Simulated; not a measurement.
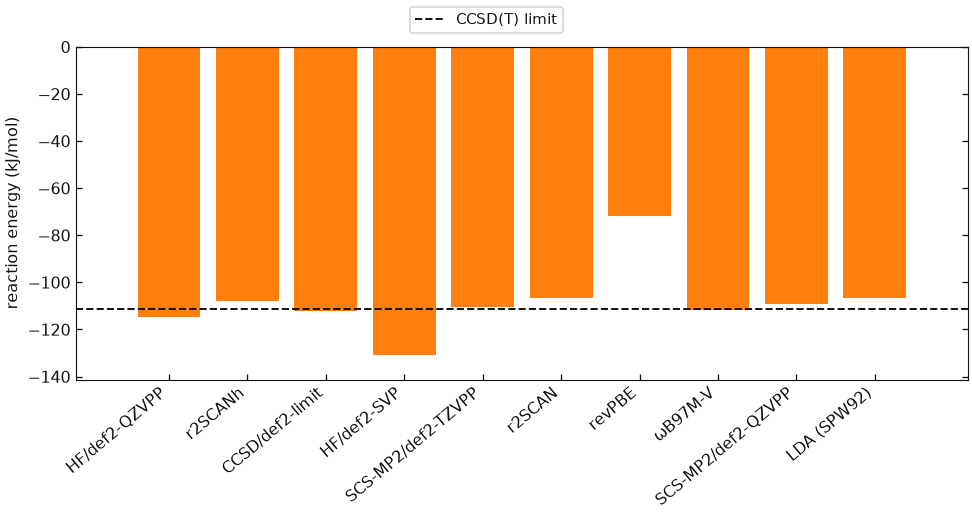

Electronic reaction energy of SiH₄SeO₃ (O[Si](O)(O)[SeH]) + CH₄FInO ([CH3][In]([OH])[F]) → CH₆FInO₄Si ([CH3][In]([F])[O][Si](O)(O)O) + H₂Se ([SeH2]) (SMILES in brackets) at several levels (functionals in def2-TZVPP unless a basis is named), isolated molecules at PBE0-D4 triple-zeta geometries, minima by their frequencies, no zero-point or thermal terms. The line is frozen-core CCSD(T) at the basis limit (MP2 extrapolated from triple and quadruple zeta, plus CCSD(T) less MP2 in a smaller set). No dispersion term is added to r2SCANh, r2SCAN and revPBE. The distance of HF/def2-SVP, SCS-MP2/def2-TZVPP and SCS-MP2/def2-QZVPP to the limit includes basis error. Core potentials past Kr.

> Which level comes closest to the line (CCSD(T) limit), and which misses most?

Closest ωB97M-V (−111.6 kJ/mol), against −111.5 kJ/mol; farthest revPBE (−71.8 kJ/mol).

> Give the values.

```csv
level,kJ/mol,less CCSD(T) limit
HF/def2-QZVPP,−114.8,−3.3
r2SCANh,−108.1,3.3
CCSD/def2-limit,−112.3,−0.8
HF/def2-SVP,−130.8,−19.3
SCS-MP2/def2-TZVPP,−110.6,0.9
r2SCAN,−106.6,4.9
revPBE,−71.8,39.7
ωB97M-V,−111.6,−0.1
SCS-MP2/def2-QZVPP,−109.1,2.3
LDA (SPW92),−106.6,4.9
CCSD(T) limit,−111.5,0.0
```

Caveats: no scalar relativity up to krypton; outer-core shells are correlated without core-valence functions, which makes the correlated values less sure; spin-orbit coupling is left out, and with In it can shift these values; one conformer of each flexible molecule.
